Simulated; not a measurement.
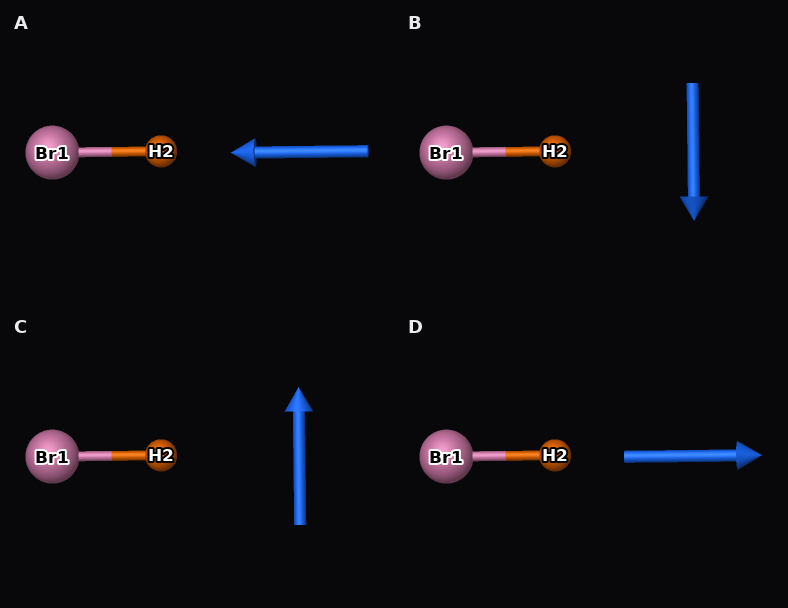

The same molecule four times, each with an arrow. Computed geometry: PBE0-D4/def2-TZVP optimisation. Method: RKS PBE0-D4/def2-TZVP.

> Which arrow points along the dipole moment, from the negative to the positive end?

D. The dipole moment is 0.95 D; it points from the side of Br1 to the side of H2 (the outermost atoms at the two ends).

The PBE0-D4/def2-TZVP vibrational analysis behind this (2 atoms in its input) took 3.3 s on 4 threads of Arm Neoverse N1. The host was shared, and the program was a development build.
